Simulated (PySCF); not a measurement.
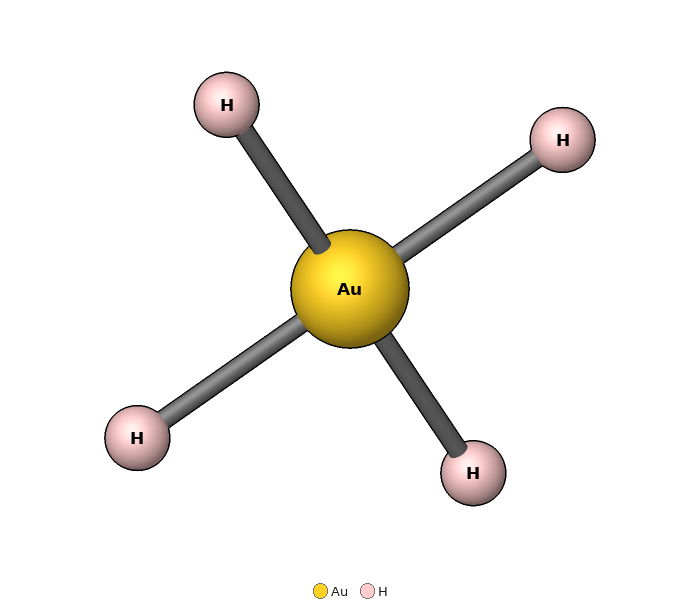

State: charge −1, singlet. Sticks follow a distance rule. Harmonic vibrations computed with RKS-based PBE0, Au def2-TZVPD with ECP60, H def2-TZVPD; scalar-relativistic core potentials; density fitting (PySCF 2.14.0) at a stationary point of the same level.

Q: How many imaginary frequencies does it have?

A: A minimum: no imaginary frequency, and the lowest mode lies at 770 cm⁻¹.

Q: List the wavenumbers.

A: 9 modes: 770, 783, 783, 812, 830, 1760, 1760, 2093, 2095 cm⁻¹.

The search tried a few shapes and spins; others may lie lower.

The PySCF run behind this (5 atoms in its input) took 7.9 s of wall time on 4 threads (processor not recorded).
